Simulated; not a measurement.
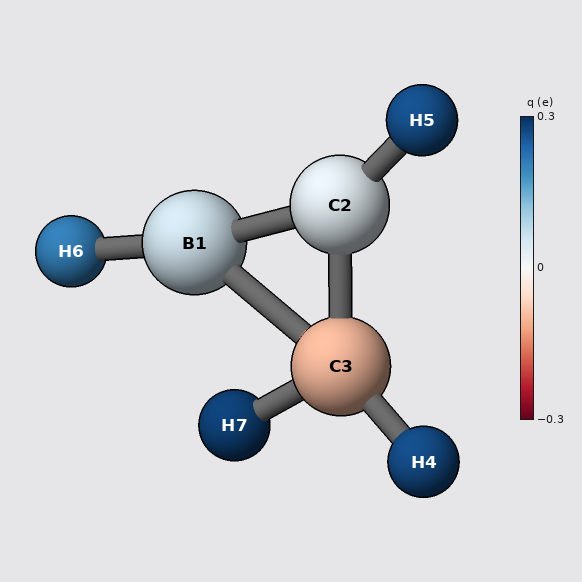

Atoms are coloured by their Mulliken charges. Charge +1, singlet. The computed structure is the end point of a PBE0-D4/def2-TZVP optimisation. No frequency run is at hand to confirm it as a minimum. Method: RKS PBE0-D4/def2-TZVP.

Give the Mulliken charges atom by atom.

```csv
atom,value (e)
B1,0.06
C2,0.03
C3,−0.10
H4,0.27
H5,0.26
H6,0.20
H7,0.28
```

Mulliken values depend strongly on the basis set and can even reverse the polarity of a bond.

Time and hardware: the PBE0-D4/def2-TZVP run behind this (7 atoms in its input) took 9 s of wall time on 2 threads of Arm Neoverse V1. The host was shared, so the time is rough. The program was a development build.
